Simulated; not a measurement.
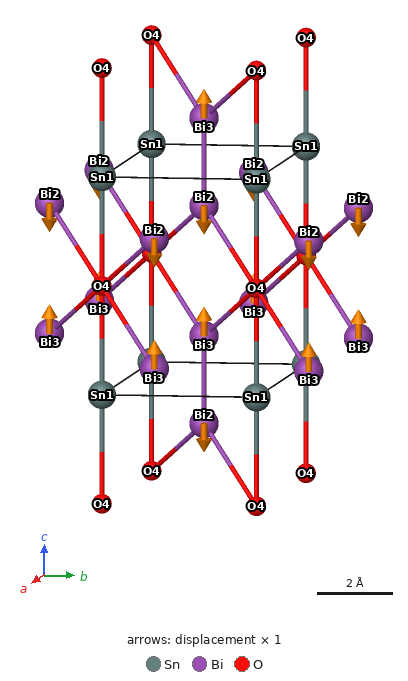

This is a relaxation of solid SnBi2O (a generated structure, set up in Cmmm) (coarse preliminary run). The starting structure is drawn; orange arrows show the displacements (the part carried along by the change of the cell is left out), at their true length.

The picture is a ball-and-stick view of the cell of the calculation, seen slightly off an axis.

Computed with DFT PBE, scalar-relativistic, plane waves, PAW. Set-up: plane-wave cutoff 420 eV; k-point mesh 4 × 4 × 4; occupations gaussian; smearing width 0.1 eV; no spin polarisation; cell and atoms relaxed; force threshold 0.04 eV/Å; at most 70 steps.

Which element moves most?

Answer. Bismuth: up to 0.81 Å, against 0.00 Å for oxygen.

What happened in the run?

Answer. The largest moves relative to the cell, 0.81 Å, are those of Bi2 and Bi3. Bi3 goes along +c. O and Sn stay in place. The drawn cell changes as follows: a = b 4.181 → 3.438 Å (−17.8 %), c 6.036 → 8.031 Å (+33.1 %), γ 104.6° → 104.1°; the volume changes by −9.8 %. Near-neighbour distances that change, for instance: Bi2–Bi3 2.430 → 4.853 Å, Sn1–O4 3.018 → 4.016 Å, Bi2–O4 3.768 → 3.142 Å, Bi2–O4 (another image) 3.128 → 2.645 Å. Near contacts open: Bi2–Bi3 (2.43 → 4.85 Å). The space group stays Cmmm (No. 65). The energy falls by 1196 meV per atom in 17 accepted moves (19 points after the start). The largest force component goes from 11 to 0.013 eV/Å. Pressure: 17.22 GPa at the start and 0.13 GPa at the end. At 2 points the geometry stayed and the basis and grid were re-selected for the new cell (energy shift of 31.8 meV per atom at most each time). The run took 41 s on 1 thread of Intel(R) Xeon(R) 6975P-C (Granite Rapids) (shared host), peak memory 0.43 GiB.

Limits of the set-up: the k-point mesh may be coarse for a cell with partly filled bands.
